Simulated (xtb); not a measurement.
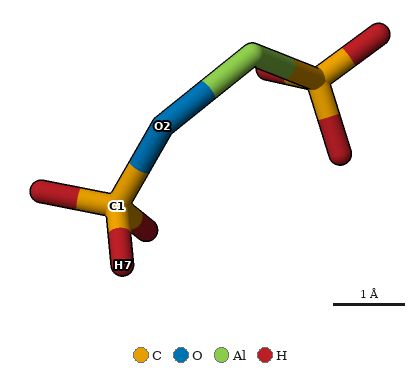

*The input geometry (stick view, seen at a tilt; atoms are numbered from 1 in the order of the input). Sticks mark near contacts.*

## C2H6AlO: energy and gradient calculation

The run: energy and gradient calculation of C2H6AlO, multiplicity 2, SMILES C[O][Al][CH3]. Method and program: GFN0-xTB (xtb 6.7.1).

The geometry comes from this level: PBE0-D4/def2-TZVP.

### The input (geom.xyz)
```
10

C      0.02120000     1.72240000    -0.59480000
O     -0.57110000     0.61460000    -1.20400000
Al    -0.72840000    -1.04180000    -0.89260000
C      0.08180000    -1.77360000     0.75190000
H      0.53470000     1.46500000     0.34090000
H     -0.73660000     2.47950000    -0.36610000
H      0.75530000     2.17750000    -1.26840000
H      1.13460000    -1.47750000     0.80510000
H      0.02180000    -2.86160000     0.80590000
H     -0.43020000    -1.35590000     1.62530000
```

Launch command:
```bash
xtb geom.xyz --chrg 0 -u 1 --gfn 0 --grad > out.txt 2> xtb.err
```

### Output
```
* xtb version 6.7.1
   ID    Z sym.   atoms
    1    6 C      1, 4
    2    8 O      2
    3   13 Al     3
    4    1 H      5-10

           -------------------------------------------------
          |                Calculation Setup                |
           -------------------------------------------------

          program call               : xtb geom.xyz --chrg 0 -u 1 --gfn 0 --grad
          coordinate file            : geom.xyz
          omp threads                :                     1

           -------------------------------------------------
          |                 G F N 0 - x T B                 |
           -------------------------------------------------

      * Hamiltonian:
        H0-scaling (s, p, d)           2.000000    2.486800    2.270000
        zeta-weighting                 1.000000
      * Dispersion:
        s8                             2.850000
        a1                             0.800000
        a2                             4.600000
        s9                             0.000000
      * Repulsion:
        kExp                           1.500000
        rExp                           1.000000
      * Coulomb:
        alpha                          0.000000
        third order                    atomic
        anisotropic                    false
      * Polar bond correction:
        rad-shift                      0.053700
        strength                      -0.012900
        en-exp                         3.484700
        en-scale                       0.509700

          ...................................................
          :                      SETUP                      :
          :.................................................:
          :  # basis functions                  34          :
          :  # atomic orbitals                  33          :
          :  # shells                           21          :
          :  # electrons                        23          :
          :  electronic temp.          300.0000000     K    :
          :  accuracy                    1.0000000          :
          :  -> integral cutoff          0.2500000E+02      :
          :  -> integral neglect         0.1000000E-07      :
          ...................................................
  Checking positiv definite overlap ...  done.

         #    Occupation            Energy/Eh            Energy/eV
      -------------------------------------------------------------
         1        2.0000           -0.6782055             -18.4549
       ...           ...                  ...                  ...
         6        2.0000           -0.5297610             -14.4155
         7        2.0000           -0.5290385             -14.3959
         8        2.0000           -0.5218504             -14.2003
         9        2.0000           -0.4508432             -12.2681
        10        2.0000           -0.4217562             -11.4766
        11        2.0000           -0.4153245             -11.3016
        12        1.0000           -0.3363685              -9.1531 (HOMO)
        13                         -0.1753725              -4.7721 (LUMO)
        14                         -0.1684751              -4.5844
        15                         -0.1590922              -4.3291
        16                         -0.1451659              -3.9502
        17                         -0.1370948              -3.7305
       ...                                ...                  ...
        33                          1.1325116              30.8172
      -------------------------------------------------------------
                  HL-Gap            0.1609960 Eh            4.3809 eV
             Fermi-level            0.0000000 Eh            0.0000 eV

 EHT (total)                   0 d,  0 h,  0 min,  0.002 sec
 EHT setup                      ...        0 min,  0.000 sec (  2.618%)
 Coordination number            ...        0 min,  0.000 sec (  1.436%)
 EEQ model density              ...        0 min,  0.000 sec (  1.338%)
 D4 Dispersion                  ...        0 min,  0.000 sec (  5.418%)
 Integral evaluation            ...        0 min,  0.000 sec ( 28.815%)
 Cholesky factorization         ...        0 min,  0.000 sec (  1.653%)
 Zeroth order Hamiltonian       ...        0 min,  0.000 sec ( 11.322%)
 Gradient calculation           ...        0 min,  0.001 sec ( 43.782%)

         :::::::::::::::::::::::::::::::::::::::::::::::::::::
         ::                     SUMMARY                     ::
         :::::::::::::::::::::::::::::::::::::::::::::::::::::
         :: total energy             -12.039086475515 Eh    ::
         :: gradient norm              0.027345954605 Eh/a0 ::
         :: HOMO-LUMO gap              4.380923002084 eV    ::
         ::.................................................::
         :: H0 energy                -12.087447428620 Eh    ::
         :: repulsion energy           0.134300195038 Eh    ::
         :: electrostat energy        -0.071615083157 Eh    ::
         :: -> Gsolv                   0.000000000000 Eh    ::
         ::    -> Gsasa                0.000000000000 Eh    ::
         ::    -> Gshift               0.000000000000 Eh    ::
         :: dispersion energy         -0.002041732227 Eh    ::
         :: short-range corr.         -0.012282426550 Eh    ::
         :: add. restraining           0.000000000000 Eh    ::
         :: total charge              -0.000000000000 e     ::
         :::::::::::::::::::::::::::::::::::::::::::::::::::::

           -------------------------------------------------
          |                Property Printout                |
           -------------------------------------------------

    * Orbital Energies and Occupations

         #    Occupation            Energy/Eh            Energy/eV
      -------------------------------------------------------------
         1        2.0000           -0.6782055             -18.4549
         2        2.0000           -0.6270126             -17.0619
         3        2.0000           -0.6175928             -16.8056
         4        2.0000           -0.5431025             -14.7786
         5        2.0000           -0.5410524             -14.7228
         6        2.0000           -0.5297610             -14.4155
         7        2.0000           -0.5290385             -14.3959
         8        2.0000           -0.5218504             -14.2003
         9        2.0000           -0.4508432             -12.2681
        10        2.0000           -0.4217562             -11.4766
        11        2.0000           -0.4153245             -11.3016
        12        1.0000           -0.3363685              -9.1531 (HOMO)
        13                         -0.1753725              -4.7721 (LUMO)
        14                         -0.1684751              -4.5844
        15                         -0.1590922              -4.3291
        16                         -0.1451659              -3.9502
        17                         -0.1370948              -3.7305
        18                         -0.1253250              -3.4103
        19                         -0.1049351              -2.8554
        20                         -0.0966076              -2.6288
        21                         -0.0671397              -1.8270
        22                         -0.0451768              -1.2293
        23                         -0.0152927              -0.4161
       ...                                ...                  ...
        33                          1.1325116              30.8172
      -------------------------------------------------------------
                  HL-Gap            0.1609960 Eh            4.3809 eV
             Fermi-level            0.0000000 Eh            0.0000 eV

     #   Z          covCN         q      C6AA      α(0)
     1   6 C        3.671     0.003    23.198     6.981
     2   8 O        1.586    -0.460    21.931     6.332
     3  13 Al       1.623     0.377   238.333    36.214
     4   6 C        3.611    -0.575    39.137     9.126
     5   1 H        0.923     0.052     2.299     2.371
     6   1 H        0.924     0.065     2.146     2.291
     7   1 H        0.924     0.065     2.146     2.291
     8   1 H        0.924     0.162     1.315     1.793
     9   1 H        0.925     0.152     1.378     1.836
    10   1 H        0.924     0.160     1.327     1.802

 Mol. C6AA /au·bohr⁶  :       1466.009952
 Mol. C8AA /au·bohr⁸  :      64357.649407
 Mol. α(0) /au        :         71.037020

Wiberg/Mayer (AO) data.
largest (>0.10) Wiberg bond orders for each atom

 ---------------------------------------------------------------------------
     #   Z sym  total        # sym  WBO       # sym  WBO       # sym  WBO
 ---------------------------------------------------------------------------
     1   6 C    3.949 --     2 O    0.998     6 H    0.978     7 H    0.978
                             5 H    0.965
     2   8 O    2.012 --     1 C    0.998     3 Al   0.903
     3  13 Al   2.011 --     2 O    0.903     4 C    0.882
     4   6 C    3.701 --     9 H    0.934     8 H    0.917    10 H    0.916
                             3 Al   0.882
     5   1 H    0.990 --     1 C    0.965
     6   1 H    1.000 --     1 C    0.978
     7   1 H    1.000 --     1 C    0.978
     8   1 H    0.980 --     4 C    0.917
     9   1 H    0.982 --     4 C    0.934
    10   1 H    0.980 --     4 C    0.916
 ---------------------------------------------------------------------------

Topologies differ in total number of bonds
Writing topology from bond orders to xtbtopo.mol

 dipole moment from electron density (au)
     X       Y       Z
  -0.1238  -0.6189   0.0141  total (Debye):    1.605

           -------------------------------------------------
          | TOTAL ENERGY              -12.039086475515 Eh   |
          | GRADIENT NORM               0.027345954605 Eh/α |
          | HOMO-LUMO GAP               4.380923002084 eV   |
           -------------------------------------------------

------------------------------------------------------------------------
------------------------------------------------------------------------
 total:
 *  cpu-time:     0 d,  0 h,  0 min,  0.008 sec
 * ratio c/w:     1.000 speedup
 SCF:
 *  cpu-time:     0 d,  0 h,  0 min,  0.002 sec
 * ratio c/w:     0.999 speedup
```

### Summary

| quantity | value |
| --- | --- |
| outcome | converged |
| electrons treated | 23 |
| total energy | −12.039086 hartree |
| dispersion energy | −0.002042 hartree |
| basis functions | 34 |
| largest force | 1.058 eV/Å |
| dipole moment | 1.60 D |
| hardware | 1 thread of Intel Xeon (Granite Rapids), 128 GiB of memory available, shared host |
| peak memory | 0.081 GiB |
